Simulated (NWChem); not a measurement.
Property calculation, with input and output: TiH4

TiH4, SMILES [H][Ti]([H])([H])[H], computed with BLYP/def2-TZVPP, RKS, dispersion D3(BJ) (NWChem 7.3.0).

The geometry comes from this level: GFN2-xTB.

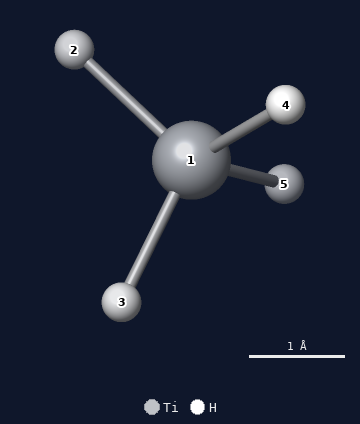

The input geometry (ball-and-stick view, seen at a tilt; atoms are numbered from 1 in the order of the input). Sticks mark near contacts. Bond lengths as drawn: H–Ti 1.73 Å.

## Summary

- outcome: converged
- total energy: −851.776138 hartree
- dispersion energy: −0.004295 hartree
- hardware: 1 thread of AMD EPYC (Zen 3), 192 GiB of memory available, shared host
- wall time: 3.3 min
- peak memory: 0.15 GiB

## Input
```
start h4ti
memory stack 880 mb heap 220 mb global 1100 mb

geometry units angstroms noautosym nocenter noautoz
 Ti   -0.000010   -0.000210   -0.000150
 H     0.010960   -0.016820    1.730970
 H     1.628940    0.010440   -0.586290
 H    -0.824250    1.416520   -0.557510
 H    -0.815640   -1.409940   -0.587010
end

basis spherical
 * library def2-TZVPP
end

dft
 xc becke88 lyp
 disp vdw 4
 grid xfine
 iterations 200
 print low
end

property
 octupole
 mulliken
end

task dft property
```

Launched with:
```bash
nwchem h4ti.nw > h4ti.out
```

## What the program printed
```
Northwest Computational Chemistry Package (NWChem) 7.3.0
             --------------------------------------------------------

           Job information
           ---------------

    nwchem branch   = 7.3.0
    use scalapack   = T
    input           = h4ti.nw
    prefix          = h4ti.
    data base       = ./h4ti.db
    status          = startup
    nproc           =        1

           Memory information
           ------------------

    heap     =     28835840 doubles =      220.0 Mbytes
    stack    =    115343357 doubles =      880.0 Mbytes
    global   =    144179200 doubles =     1100.0 Mbytes (distinct from heap & stack)
    total    =    288358397 doubles =     2200.0 Mbytes
    verify   = yes
    hardfail = no

           Directory information
           ---------------------

  0 permanent = .
  0 scratch   = .

                                NWChem Input Module
                                -------------------

 Scaling coordinates for geometry "geometry" by  1.889725989
 (inverse scale =  0.529177249)

                             Geometry "geometry" -> ""
                             -------------------------

 Output coordinates in angstroms (scale by  1.889725989 to convert to a.u.)

  No.       Tag          Charge          X              Y              Z
 ---- ---------------- ---------- -------------- -------------- --------------
    1 Ti                  22.0000    -0.00001000    -0.00021000    -0.00015000
    2 H                    1.0000     0.01096000    -0.01682000     1.73097000
    3 H                    1.0000     1.62894000     0.01044000    -0.58629000
    4 H                    1.0000    -0.82425000     1.41652000    -0.55751000
    5 H                    1.0000    -0.81564000    -1.40994000    -0.58701000

      Atomic Mass
      -----------

      Ti                45.948000
      H                  1.007825

 Effective nuclear repulsion energy (a.u.)      28.0218403114

            Nuclear Dipole moment (a.u.)
            ----------------------------
        X                 Y               Z
 ---------------- ---------------- ----------------
    -0.0003968425    -0.0083525889    -0.0059337396

            XYZ format geometry
            -------------------
     5
 geometry
 Ti                   -0.00001000    -0.00021000    -0.00015000
 H                     0.01096000    -0.01682000     1.73097000
 H                     1.62894000     0.01044000    -0.58629000
 H                    -0.82425000     1.41652000    -0.55751000
 H                    -0.81564000    -1.40994000    -0.58701000

 ==============================================================================
                                internuclear distances
 ------------------------------------------------------------------------------
       center one      |      center two      | atomic units |  angstroms
 ------------------------------------------------------------------------------
    2 H                |   1 Ti               |     3.27156  |     1.73123
    3 H                |   1 Ti               |     3.27155  |     1.73123
    4 H                |   1 Ti               |     3.27154  |     1.73123
    5 H                |   1 Ti               |     3.27146  |     1.73118
 ------------------------------------------------------------------------------
                         number of included internuclear distances:          4
 ==============================================================================

 ==============================================================================
                                 internuclear angles
 ------------------------------------------------------------------------------
        center 1       |       center 2       |       center 3       |  degrees
 ------------------------------------------------------------------------------
    2 H                |   1 Ti               |   3 H                |   109.43
    2 H                |   1 Ti               |   4 H                |   109.44
    2 H                |   1 Ti               |   5 H                |   109.52
    3 H                |   1 Ti               |   4 H                |   109.51
    3 H                |   1 Ti               |   5 H                |   109.48
    4 H                |   1 Ti               |   5 H                |   109.45
 ------------------------------------------------------------------------------
                            number of included internuclear angles:          6
 ==============================================================================

 Summary of "ao basis" -> "" (spherical)
 ------------------------------------------------------------------------------
       Tag                 Description            Shells   Functions and Types
 ---------------- ------------------------------  ------  ---------------------
 *                         def2-TZVPP                 on all atoms

                              NWChem Property Module
                              ----------------------

  itol2e modified to match energy
  convergence criterion.

                                 NWChem DFT Module
                                 -----------------

                      Basis "ao basis" -> "ao basis" (spherical)
                      -----
  [basis functions not shown]

 Summary of "ao basis" -> "ao basis" (spherical)
 ------------------------------------------------------------------------------
       Tag                 Description            Shells   Functions and Types
 ---------------- ------------------------------  ------  ---------------------
 Ti                        def2-TZVPP               18       64   6s5p4d2f1g
 H                         def2-TZVPP                6       14   3s2p1d

  Caching 1-el integrals
   Time after variat. SCF:      1.3
   Time prior to 1st pass:      1.3

           Memory utilization after 1st SCF pass:
           Heap Space remaining (MW):        0.00                  20
          Stack Space remaining (MW):      115.34           115342596

   convergence    iter        energy       DeltaE   RMS-Dens  Diis-err    time
 ---------------- ----- ----------------- --------- --------- ---------  ------
 d= 0,ls=0.0,diis     1   -851.3770287548 -8.79D+02  2.57D-02  2.21D+00     6.5
 d= 0,ls=0.5,diis     2   -841.7300711575  9.65D+00  4.91D-03  9.82D+01    11.2
 d= 0,ls=0.5,diis     3   -844.1273752733 -2.40D+00  2.21D-03  7.15D+01    15.9
 d= 0,ls=0.5,diis     4   -845.3087604175 -1.18D+00  5.67D-04  6.26D+01    20.7
 d= 0,ls=0.5,diis     5   -845.4394574253 -1.31D-01  4.06D-04  6.25D+01    25.6
 d= 0,ls=0.5,diis     6   -845.6077759717 -1.68D-01  2.08D-04  6.13D+01    30.2
  Resetting Diis
 d= 0,ls=0.5,diis     7   -845.6229786568 -1.52D-02  2.07D-03  6.16D+01    34.9
 d= 0,ls=0.5,diis     8   -846.7082919057 -1.09D+00  4.85D-02  4.98D+01    39.7
 d= 0,ls=0.5,diis     9   -840.5306638349  6.18D+00  2.64D-02  1.19D+02    44.6
 d= 0,ls=0.5,diis    10   -849.4566888798 -8.93D+00  1.27D-02  2.16D+01    49.6
 d= 0,ls=0.5,diis    11   -851.1586024920 -1.70D+00  7.40D-03  4.22D+00    54.5
 d= 0,ls=0.5,diis    12   -851.6851813282 -5.27D-01  3.00D-03  4.66D-01    59.5
 d= 0,ls=0.5,diis    13   -851.7551190920 -6.99D-02  1.27D-03  1.11D-01    64.3
 d= 0,ls=0.5,diis    14   -851.7639127129 -8.79D-03  5.76D-04  7.71D-02    69.2
 d= 0,ls=0.5,diis    15   -851.7683408786 -4.43D-03  3.23D-04  5.22D-02    74.2
 d= 0,ls=0.5,diis    16   -851.7716944668 -3.35D-03  2.08D-04  3.03D-02    79.3
 d= 0,ls=0.5,diis    17   -851.7738064653 -2.11D-03  1.56D-04  1.53D-02    84.5
 d= 0,ls=0.5,diis    18   -851.7750696897 -1.26D-03  1.07D-04  6.64D-03    89.8
 d= 0,ls=0.5,diis    19   -851.7756485649 -5.79D-04  6.85D-05  2.94D-03    95.4
 d= 0,ls=0.5,diis    20   -851.7758971494 -2.49D-04  3.93D-05  1.43D-03   100.7
 d= 0,ls=0.5,diis    21   -851.7759922452 -9.51D-05  2.82D-05  9.09D-04   106.3
 d= 0,ls=0.5,diis    22   -851.7760513792 -5.91D-05  2.17D-05  5.49D-04   112.5
 d= 0,ls=0.5,diis    23   -851.7760877798 -3.64D-05  1.64D-05  3.17D-04   118.5
 d= 0,ls=0.5,diis    24   -851.7761088289 -2.10D-05  1.24D-05  1.84D-04   124.4
 d= 0,ls=0.5,diis    25   -851.7761209664 -1.21D-05  9.39D-06  1.07D-04   130.3
 d= 0,ls=0.5,diis    26   -851.7761279456 -6.98D-06  7.17D-06  6.25D-05   136.0
 d= 0,ls=0.5,diis    27   -851.7761320248 -4.08D-06  5.47D-06  3.66D-05   143.8
 d= 0,ls=0.5,diis    28   -851.7761344038 -2.38D-06  4.19D-06  2.14D-05   151.0
 d= 0,ls=0.5,diis    29   -851.7761358012 -1.40D-06  3.20D-06  1.26D-05   157.5
 d= 0,ls=0.5,diis    30   -851.7761366167 -8.16D-07  2.45D-06  7.38D-06   164.1
 d= 0,ls=0.5,diis    31   -851.7761370952 -4.78D-07  1.87D-06  4.33D-06   170.8
 d= 0,ls=0.5,diis    32   -851.7761373757 -2.81D-07  1.44D-06  2.55D-06   177.3
 d= 0,ls=0.5,diis    33   -851.7761375411 -1.65D-07  1.10D-06  1.50D-06   183.7
 d= 0,ls=0.5,diis    34   -851.7761376383 -9.72D-08  8.47D-07  8.79D-07   190.3

         Total DFT energy =     -851.776137695429
      One electron energy =    -1220.659149475319
           Coulomb energy =      384.300633981354
    Exchange-Corr. energy =      -43.435167104239
 Nuclear repulsion energy =       28.021840311378

    Dispersion correction =       -0.004295408603

 Numeric. integr. density =       25.999999878726

     Total iterative time =    196.0s

          ---------------
          Octupole Moment
          ---------------

 Center of charge (in au) is the expansion point
         X =      -0.0000153 Y =      -0.0003213 Z =      -0.0002282

   Third moments in atomic units

   Component  Electronic+nuclear     Point charges             Total
  --------------------------------------------------------------------------
      XXX          -5.4678334567          0.0000000000         -5.4678334567
      YYY          -0.0730229951          0.0000000000         -0.0730229951
      ZZZ          -7.8314741652          0.0000000000         -7.8314741652
      XXY          -0.0904588709          0.0000000000         -0.0904588709
      XXZ           3.9461217979          0.0000000000          3.9461217979
      YYX           5.5615096390          0.0000000000          5.5615096390
      YYZ           3.8789638260          0.0000000000          3.8789638260
      ZZX          -0.0944199684          0.0000000000         -0.0944199684
      ZZY           0.1547060580          0.0000000000          0.1547060580
      XYZ           0.0586113181          0.0000000000          0.0586113181

   Third moments in 10**(-34) esu*cm**3

   Component  Electronic+nuclear     Point charges             Total
  --------------------------------------------------------------------------
      XXX          -3.8913914571          0.0000000000         -3.8913914571
      YYY          -0.0519695893          0.0000000000         -0.0519695893
      ZZZ          -5.5735661857          0.0000000000         -5.5735661857
      XXY          -0.0643784929          0.0000000000         -0.0643784929
      XXZ           2.8084075301          0.0000000000          2.8084075301
      YYX           3.9580596720          0.0000000000          3.9580596720
      YYZ           2.7606120074          0.0000000000          2.7606120074
      ZZX          -0.0671975585          0.0000000000         -0.0671975585
      ZZY           0.1101024450          0.0000000000          0.1101024450
      XYZ           0.0417129718          0.0000000000          0.0417129718

   Octupole moments in atomic units

   Component  Electronic+nuclear     Point charges             Total
  --------------------------------------------------------------------------
      XXX         -13.6684679625          0.0000000000        -13.6684679625
      YYY          -0.1693937757          0.0000000000         -0.1693937757
      ZZZ         -19.5691026010          0.0000000000        -19.5691026010
      XXY          -0.2217592733          0.0000000000         -0.2217592733
      XXZ           9.8684987654          0.0000000000          9.8684987654
      YYX          13.9041459905          0.0000000000         13.9041459905
      YYZ           9.7006038357          0.0000000000          9.7006038357
      ZZX          -0.2356780280          0.0000000000         -0.2356780280
      ZZY           0.3911530490          0.0000000000          0.3911530490
      XYZ           0.1465282954          0.0000000000          0.1465282954

   Octupole moments in 10**(-34) esu*cm**3

   Component  Electronic+nuclear     Point charges             Total
  --------------------------------------------------------------------------
      XXX          -9.7276846273          0.0000000000         -9.7276846273
      YYY          -0.1205555174          0.0000000000         -0.1205555174
      ZZZ         -13.9270954919          0.0000000000        -13.9270954919
      XXY          -0.1578234137          0.0000000000         -0.1578234137
      XXZ           7.0232921493          0.0000000000          7.0232921493
      YYX           9.8954138517          0.0000000000          9.8954138517
      YYZ           6.9038033426          0.0000000000          6.9038033426
      ZZX          -0.1677292244          0.0000000000         -0.1677292244
      ZZY           0.2783789311          0.0000000000          0.2783789311
      XYZ           0.1042824295          0.0000000000          0.1042824295

 1 a.u. = 0.711688 10**(-34) esu*cm**3

          ----------------------------
          Mulliken population analysis
          ----------------------------

 Total      S,P,D,... shell population
 --------------------------------
    Atom          S        P        D        F        G
 --------------------------------------------------------------------------------------
     1 Ti     6.60228  12.32938   2.19621   0.00872   0.00067
     2 H      1.20056   0.01421   0.00090   0.00000   0.00000
     3 H      1.20057   0.01422   0.00090   0.00000   0.00000
     4 H      1.20056   0.01421   0.00090   0.00000   0.00000
     5 H      1.20059   0.01422   0.00090   0.00000   0.00000

          ----- Total      gross population on atoms ----

              1  Ti  22.0    21.13726
              2  H    1.0     1.21567
              3  H    1.0     1.21569
              4  H    1.0     1.21567
              5  H    1.0     1.21571

          ----- Bond indices -----
  1- 1   0.00000  1- 2   0.95251  1- 3   0.95252  1- 4   0.95251  1- 5   0.95252
  2- 1   0.95251  2- 2   0.00000  2- 3   0.00149  2- 4   0.00149  2- 5   0.00146
  3- 1   0.95252  3- 2   0.00149  3- 3   0.00000  3- 4   0.00146  3- 5   0.00147
  4- 1   0.95251  4- 2   0.00149  4- 3   0.00146  4- 4   0.00000  4- 5   0.00149
  5- 1   0.95252  5- 2   0.00146  5- 3   0.00147  5- 4   0.00149  5- 5   0.00000

 Large bond indices
 ------------------
  1   Ti-  2   H    0.95251
  1   Ti-  3   H    0.95252
  1   Ti-  4   H    0.95251
  1   Ti-  5   H    0.95252

                                                                Free electrons             Valency
                              Number of         Sum of          + Bond indices         - Bond indices
                Valency     Free electrons    Bond indices     =Mulliken charge     = Net spin population
     1  Ti      3.81007       17.32719          3.81007          21.13726                -0.00000
     2  H       0.95695        0.25872          0.95695           1.21567                -0.00000
     3  H       0.95694        0.25874          0.95694           1.21569                -0.00000
     4  H       0.95695        0.25873          0.95695           1.21567                -0.00000
     5  H       0.95694        0.25877          0.95694           1.21571                -0.00000

 Task  times  cpu:      197.6s     wall:      197.6s
 Total times  cpu:      197.7s     wall:      197.7s
```
